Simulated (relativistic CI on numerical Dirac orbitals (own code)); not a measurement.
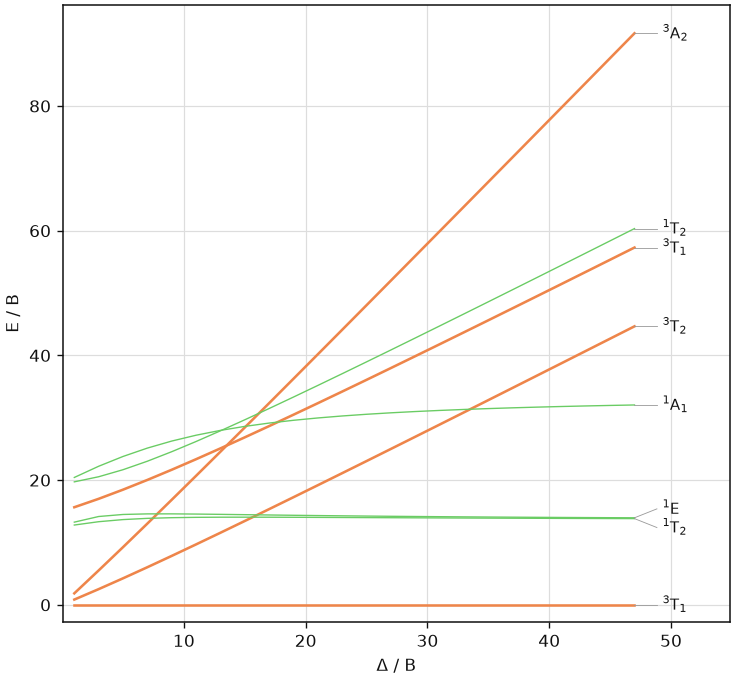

Term energies above the ground term against the cubic field splitting, with B = 1,000 cm⁻¹, C = 3,710 cm⁻¹. Parametric ligand-field model of a d shell (Racah B and C, crystal field, no spin-orbit coupling), computed by exact diagonalisation. Parity subscripts are left off.

Which d count and geometry does this diagram belong to?

Answer. d² in an octahedral field (d⁸ in a tetrahedral field gives the same diagram). The ground term is ³T₁ over the whole range. At Δ/B = 27.0 the lowest spin-allowed transitions from ³T₁ go to ³T₂ at 25,000 cm⁻¹ (400 nm), ³T₁ at 37,900 cm⁻¹ (264 nm) and ³A₂ at 52,000 cm⁻¹ (192 nm).
